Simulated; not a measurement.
```sh
dft run in.yaml --threads 2 --pin off --events-out ev --progress --plain --max-ram 4352MiB
```

```yaml
crystal:
  periodic: [false, false, false]
  atoms:
    - {symbol: Li, position_ang: [-0.704119, -1.741242, 0.187834]}
    - {symbol: C, position_ang: [-0.337158, -0.008114, 1.058408]}
    - {symbol: Al, position_ang: [0.412829, 0.377421, -0.616913]}
    - {symbol: H, position_ang: [0.324647, -1.113215, -1.352893]}
    - {symbol: H, position_ang: [0.713883, 1.583103, -1.609243]}
    - {symbol: H, position_ang: [-0.335368, 0.530371, 2.004224]}
basis:
  gaussian: {orbitals: def2-TZVPP}
magnetization: {spin_polarized: true, initial_magnetization: 1}
hamiltonian: {xc: pbe0, dispersion: d4}
output: {orbitals: {seedname: orbitals}}
```

Work out the structure from the coordinates.

It has 6 atoms: 1 carbon, 3 hydrogen, 1 aluminium and 1 lithium (CH₃AlLi). This geometry has C1 symmetry. It is an open-shell species. Coordination, clear cases only: 1 Li bent.

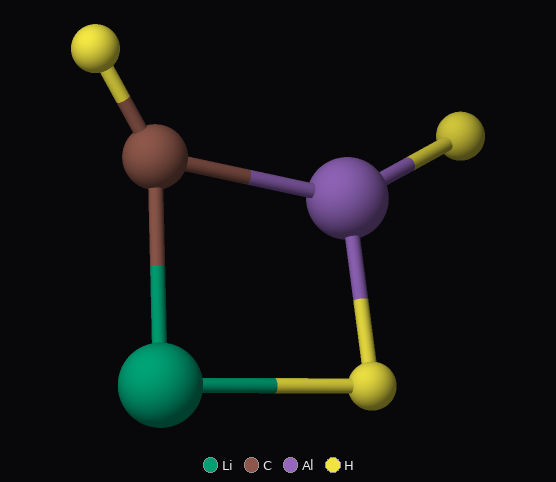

Run time: the PBE0-D4/def2-TZVPP run behind this (6 atoms in its input) took 3.7 s (wall time) on 2 threads of Arm Neoverse V2. The host was shared with other jobs. The program was a development build.
